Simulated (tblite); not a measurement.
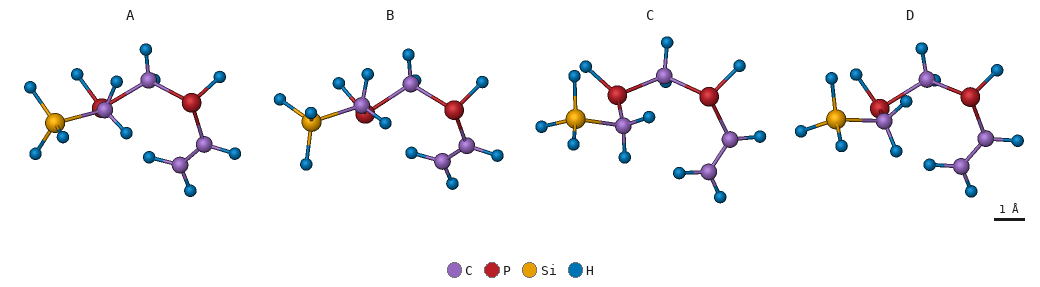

4 geometries from one relaxation of C₄H₁₂P₂Si, in shuffled order. The picture is a ball-and-stick view, seen at a tilt.

These are results of GFN2-xTB geometry optimisation, gas phase (tblite), not measurements. 

Put them in the order of the run, from the start to the converged end.

Answer. C, D, A, B. They are steps 0, 39, 115, 193, at +179.0 kJ/mol, +11.1 kJ/mol, +2.01 kJ/mol relative to the last. The largest moves after the best rigid fit, 1.73 Å, are those of H atoms. Largest moves by element: H 1.73 Å, C 0.86 Å, P 0.68 Å, Si 0.17 Å. Near-neighbour distances that change, for instance: H–P 1.459 → 1.403 Å, C–P 1.860 → 1.812 Å, C–H 1.136 → 1.094 Å, C–P 1.828 → 1.866 Å. Bond angles that change, for instance: C–P–H 115.2° → 94.5°, C–P–H 113.4° → 96.0°, C–P–C 113.7° → 98.7°. Groups turn about C–P by about 45°, C–P by about 20°. After 193 geometry steps the energy has fallen by 179.0 kJ/mol. The run took 1.8 s on 1 thread of Arm Neoverse V1, on a shared host.
